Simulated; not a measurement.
## A ladder of methods for [BH4]− (borohydride)

The species is [BH4]− (5 atoms), meant as a singlet with charge -1. As SMILES, `[BH4-]`. Geometry: relaxed at GFN2-xTB.

```xyz
5

B     0.0001    0.0002   -0.0001
H     0.6837    0.9970    0.2177
H     0.7263   -0.9885   -0.0671
H    -0.6004    0.1397   -1.0634
H    -0.8097   -0.1484    0.9129
```

Quantity: the energy change with the B1–H2 bond stretched from 1.228 to 2.456 Å, in eV. The values are calculated.

```json
{"level": "SVWN5/3-21G (restricted)", "kind": "LDA", "program": "unnamed code", "value (eV)": "2.81", "less FCI/3-21G": "+0.25", "CPU time (all runs)": "0.9 s"}
{"level": "BLYP/3-21G (restricted)", "kind": "GGA", "program": "unnamed code", "value (eV)": "2.55", "less FCI/3-21G": "-0.01", "CPU time (all runs)": "1.5 s"}
{"level": "r2SCAN/3-21G (restricted)", "kind": "meta-GGA", "program": "unnamed code", "value (eV)": "2.80", "less FCI/3-21G": "+0.24", "CPU time (all runs)": "2.8 s"}
{"level": "PBE0/3-21G (restricted)", "kind": "global hybrid", "program": "unnamed code", "value (eV)": "2.88", "less FCI/3-21G": "+0.32", "CPU time (all runs)": "1.6 s"}
{"level": "wB97X/3-21G (restricted)", "kind": "range-separated hybrid", "program": "unnamed code", "value (eV)": "2.98", "less FCI/3-21G": "+0.42", "CPU time (all runs)": "6.8 s"}
{"level": "B2PLYP/3-21G (restricted)", "kind": "double hybrid", "program": "unnamed code", "value (eV)": "2.80", "less FCI/3-21G": "+0.24", "CPU time (all runs)": "2.5 s"}
{"level": "BCCD(T)/3-21G (restricted)", "kind": "coupled cluster or CI", "program": "unnamed code", "value (eV)": "2.56", "less FCI/3-21G": "0.00", "CPU time (all runs)": "0.45 s"}
{"level": "FCI/3-21G", "kind": "exact in the basis", "program": "unnamed code", "value (eV)": "2.56", "less FCI/3-21G": "0.00", "CPU time (all runs)": "26 s"}
```

FCI/3-21G is exact within its basis and frozen core, so for wave-function methods in that basis the difference is their error; functionals converge differently with the basis, so for them it is only a difference. Sets without diffuse functions describe the anion poorly. The first shape isn't each level's own minimum. The values span 2.55 to 2.98 eV. All rows use very small basis sets, so even the best lies far from the true value. CPU times are rough (shared hosts): they show what a rung costs within a factor of a few.

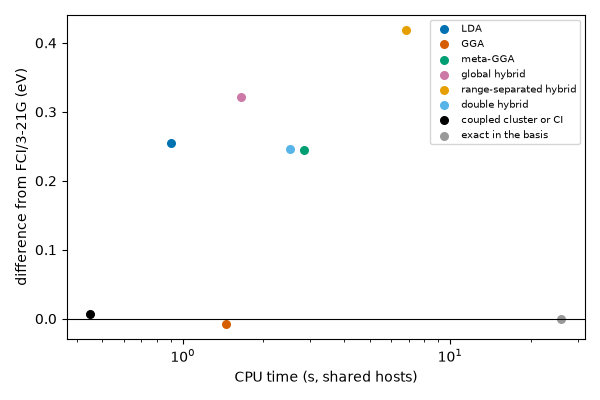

Difference from FCI/3-21G against processor time, one point a level.

Hardware used for the timed runs behind this: one thread of Intel Xeon Platinum 8259CL (Skylake/Cascade Lake). The machines were shared with other jobs. The program was a development build.
